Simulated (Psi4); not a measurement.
## P2H4 (charge +1): single-point calculation

- system: P2H4, charge +1, multiplicity 2
- method: M06-L/cc-pVDZ, UKS (Psi4 1.11)

The run did not end well. The geometry is that of the parent species in another charge or spin state. The geometry comes from this level: PBE0-D4/def2-TZVP.

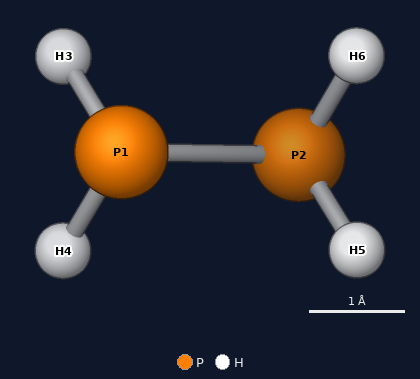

**Figure 1.** The structure (ball-and-stick view, seen on its broad side; atoms are numbered from 1 in the order of the input). Bond lengths as drawn: H–P 1.42 Å and P–P 2.23 Å.

The input (calc.py):
```python
import psi4

psi4.set_memory(1600000000)
psi4.set_num_threads(1)
psi4.core.set_output_file('h4p2.out', False)

mol = psi4.geometry("""
1 2
P      0.365100    -1.048800    -0.082300
P     -0.365200     1.049100     0.078100
H     -0.497000    -1.521600     0.945000
H     -0.572100    -1.392900    -1.094900
H      0.502800     1.524600    -0.942900
H      0.566400     1.389600     1.097000
symmetry c1
""")

psi4.set_options({
    'reference': 'uks',
    'puream': True,
    'scf_type': 'direct',
    'dft_radial_points': 99,
    'dft_spherical_points': 590,
    'ints_tolerance': 1e-06,
    'maxiter': 150,
})

e_tot = psi4.energy("m06-l/cc-pVDZ", molecule=mol)
print(f'total energy {e_tot:.8f} hartree = {e_tot * 27.211386:.5f} eV')
for k, v in sorted(psi4.core.scalar_variables().items()):
    print(f'{k:45s} {v:18.10f}')
```

Command:
```bash
python calc.py
```

Log:
```
=> Loading Basis Set <=

    Name: CC-PVDZ
    Role: ORBITAL
    Keyword: BASIS

         ---------------------------------------------------------
                                   SCF
                              UKS Reference
                        1 Threads,   1525 MiB Core
         ---------------------------------------------------------

  ==> Geometry <==

    Molecular point group: c1
    Full point group: C1

    Geometry (in Angstrom), charge = 1, multiplicity = 2:

       Center              X                  Y                   Z               Mass
    ------------   -----------------  -----------------  -----------------  -----------------
         P            0.365145417507    -1.048936252521    -0.080392464712    30.973761998420
         P           -0.365154582493     1.048963747479     0.080007535288    30.973761998420
         H           -0.496954582493    -1.521736252521     0.946907535288     1.007825032230
         H           -0.572054582493    -1.393036252521    -1.092992464712     1.007825032230
         H            0.502845417507     1.524463747479    -0.940992464712     1.007825032230
         H            0.566445417507     1.389463747479     1.098907535288     1.007825032230

  Running in c1 symmetry.

  Rotational constants: A =      2.15258  B =      0.19476  C =      0.19342 [cm^-1]
  Rotational constants: A =  64532.86850  B =   5838.88252  C =   5798.62070 [MHz]
  Nuclear repulsion =   88.619053933149516

  Charge       = 1
  Multiplicity = 2
  Electrons    = 33
  Nalpha       = 17
  Nbeta        = 16

  ==> Algorithm <==

  SCF Algorithm Type is DIRECT.
  DIIS enabled.
  MOM disabled.
  Fractional occupation disabled.
  Guess Type is SAD.
  Energy threshold   = 1.00e-06
  Density threshold  = 1.00e-06
  Integral threshold = 1.00e-06

  ==> Primary Basis <==

  Basis Set: CC-PVDZ
    Blend: CC-PVDZ
    Number of shells: 28
    Number of basis functions: 56
    Number of Cartesian functions: 58
    Spherical Harmonics?: true
    Max angular momentum: 2

  ==> DFT Potential <==

   => LibXC <=

    Version 7.1.2

   => Composite Functional: M06-L <=

    M06-L Meta-GGA XC Functional

    Deriv               =              1
    GGA                 =           TRUE
    Meta                =           TRUE

    Exchange Hybrid     =          FALSE
    MP2 Hybrid          =          FALSE

   => Exchange Functionals <=

    1.0000   XC_MGGA_X_M06_L

   => Correlation Functionals <=

    1.0000   XC_MGGA_C_M06_L

   => LibXC Density Thresholds  <==

    XC_MGGA_C_M06_L:  1.00E-12
    XC_MGGA_X_M06_L:  1.00E-15

   => Molecular Quadrature <=

    Radial Scheme          =       TREUTLER
    Pruning Scheme         =           NONE
    Nuclear Scheme         =       TREUTLER

    Blocking Scheme        =         OCTREE
    BS radius alpha        =              1
    Pruning alpha          =              1
    Radial Points          =             99
    Spherical Points       =            590
    Total Points           =         331838
    Total Blocks           =           2415
    Max Points             =            256
    Max Functions          =             56
    Weights Tolerance      =       1.00E-15

   => Loading Basis Set <=

    Name: (CC-PVDZ AUX)
    Role: JKFIT
    Keyword: DF_BASIS_SCF

  Starting with a DF guess...

  ==> Integral Setup <==

  DFHelper Memory: AOs need 0.009 GiB; user supplied 0.009 GiB.
  SCF_SUBTYPE=INCORE selected. In-core MEM_DF algorithm will be used.
  Using in-core AOs.

  ==> MemDFJK: Density-Fitted J/K Matrices <==

    J tasked:                   Yes
    K tasked:                    No
    wK tasked:                   No
    Memory [MiB]:                 8
    Algorithm:                 Core
    Schwarz Cutoff:           1E-06
    Mask sparsity (%):       1.0842
    Fitting Condition:        1E-10

   => Auxiliary Basis Set <=

  Basis Set: (CC-PVDZ AUX)
    Blend: CC-PVDZ-JKFIT
    Number of shells: 108
    Number of basis functions: 316
    Number of Cartesian functions: 360
    Spherical Harmonics?: true
    Max angular momentum: 3

  Cached 50.0% of DFT collocation blocks in 0.632 [GiB].

  Minimum eigenvalue in the overlap matrix is 9.8546834353E-03.
  Reciprocal condition number of the overlap matrix is 2.4266757290E-03.
    Using symmetric orthogonalization.

  ==> Pre-Iterations <==

  SCF Guess: Superposition of Atomic Densities via on-the-fly atomic UHF (no occupation information).

   -------------------------
    Irrep   Nso     Nmo
   -------------------------
     A         56      56
   -------------------------
    Total      56      56
   -------------------------

  ==> Iterations <==

                           Total Energy        Delta E     RMS |[F,P]|

   @DF-UKS iter SAD:  -684.80056168055899   -6.84801e+02   0.00000e+00
   @DF-UKS iter   1:  -684.74863825703676    5.19234e-02   2.86649e-03 ADIIS/DIIS
   @DF-UKS iter   2:  -684.75813455814739   -9.49630e-03   1.67734e-03 ADIIS/DIIS
   @DF-UKS iter   3:  -684.76357273023905   -5.43817e-03   4.32134e-04 ADIIS/DIIS
   @DF-UKS iter   4:  -684.76400885850524   -4.36128e-04   9.13555e-05 DIIS
   @DF-UKS iter   5:  -684.76403444422658   -2.55857e-05   1.39484e-05 DIIS
   @DF-UKS iter   6:  -684.76403543222307   -9.87996e-07   5.38833e-06 DIIS
   @DF-UKS iter   7:  -684.76403548875521   -5.65321e-08   3.53196e-06 DIIS
   @DF-UKS iter   8:  -684.76403549412078   -5.36556e-09   3.41298e-06 DIIS
   @DF-UKS iter   9:  -684.76403552886484   -3.47441e-08   1.12961e-07 DIIS

  DF guess converged.

  ==> DirectJK: Integral-Direct J/K Matrices <==

    J tasked:                  Yes
    K tasked:                   No
    wK tasked:                  No
    Integrals threads:           1
    Screening Type:           CSAM
    Screening Cutoff:        1E-06
    Incremental Fock:           No

   @UKS iter  10:  -684.76395053192300   -6.84764e+02   8.57435e-06 DIIS
   @UKS iter  11:  -684.76395069425189   -1.62329e-07   1.75298e-06 DIIS
```

Outcome:

- outcome: stopped at the time limit
- hardware: 1 thread of Intel Xeon @ 2.50GHz (Skylake/Cascade Lake), 189 GiB of memory available, shared host
- wall time: 95 s
- peak memory: 0.94 GiB

What went wrong:

The run was cut off by its time limit, so the output is incomplete.
